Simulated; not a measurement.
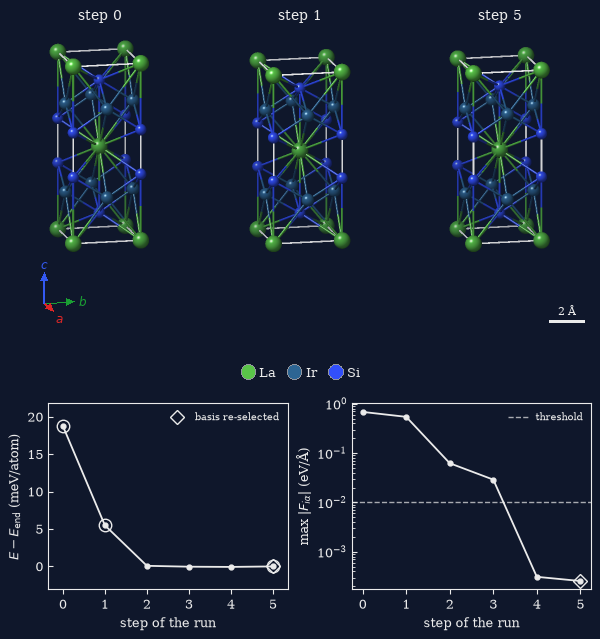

Frames of a relaxation of solid LaSi₂Ir₂ (built on the ThCr2Si2 type), marked on the history of the run. Style: ball-and-stick. Shown: the conventional cell (2 times the calculation's cell), slightly off an axis. Lengths and directions refer to the drawn axes.

All numbers below come from an electronic-structure code, DFT PBEsol, scalar-relativistic, plane waves, PAW.

The input:
```yaml
crystal:
  lattice:
    - [-2.0329336838, 2.0329336838, 5.3238708849]
    - [2.0329336838, -2.0329336838, 5.3238708849]
    - [2.0329336838, 2.0329336838, -5.3238708849]
  atoms:
    - { symbol: La, position: [0.0, 0.0, 0.0] }
    - { symbol: Ir, position: [0.75, 0.25, 0.5] }
    - { symbol: Ir, position: [0.25, 0.75, 0.5] }
    - { symbol: Si, position: [0.374, 0.374, 0.0] }
    - { symbol: Si, position: [0.626, 0.626, 0.0] }
basis:
  ecutwfc: 420
  ecutrho_ratio: 4
kpoints:
  mp_grid: { grid: [10, 10, 10] }
hamiltonian:
  xc: pbesol
scf:
  occupations: { method: gaussian, width: 0.05 }
output:
  forces: true
  stress: true
  eigenvalues: true
relax:
  f_tol: 0.01
  max_steps: 60
  cell: { stress_tol: 0.04 }
```

Run as
```bash
dft run input.yaml --threads 4 --pin off --max-ram 8192MiB --backend cpu --events-out ev --progress --plain --runs-dir out
```

**Describe the path.**

The energy falls by 18.8 meV per atom in 4 accepted moves (5 points after the start). The largest force component goes from 0.68 to 0.00026 eV/Å. Pressure: −3.31 GPa at the start and −0.03 GPa at the end. At 1 point the geometry stayed and the basis and grid were re-selected for the new cell (energy shift of 0.1 meV per atom at most each time). The largest moves relative to the cell, 0.009 Å, are those of Si4 and Si5. Si5 goes along +c. La and Ir stay in place. Cell: a = b 4.066 → 4.101 Å (+0.9 %), c 10.648 → 10.250 Å (−3.7 %). Volume −2.1 %. Some distances before and after: La1–Si4 3.982 → 3.825 Å, La1–Ir2 3.349 → 3.282 Å, Ir2–Si4 2.424 → 2.408 Å, La1–Si4 (another image) 3.173 → 3.178 Å. The space group stays I4/mmm (No. 139). Cost: 34 s on 4 threads of Arm Neoverse V1, with other jobs on the host, peak memory 0.59 GiB. From step 0 to 1: Si atoms move most (0.03 Å), volume −1.8 %, energy −13.3 meV per atom. From step 1 to 5: Si atoms move most (0.03 Å), volume −0.3 %, energy −5.5 meV per atom.

```csv
step,"E − E(0), meV/atom","largest force component, eV/Å","pressure, GPa","volume, Å³/atom",note
0,0.00,0.6828,-3.31,17.602,
1,-13.28,0.5425,0.19,17.281,
2,-18.70,0.0622,0.21,17.240,
3,-18.81,0.0289,-0.05,17.249,
4,-18.84,0.0003,-0.03,17.236,
5,-18.78,0.0003,-0.03,17.236,"same geometry, new basis"
```
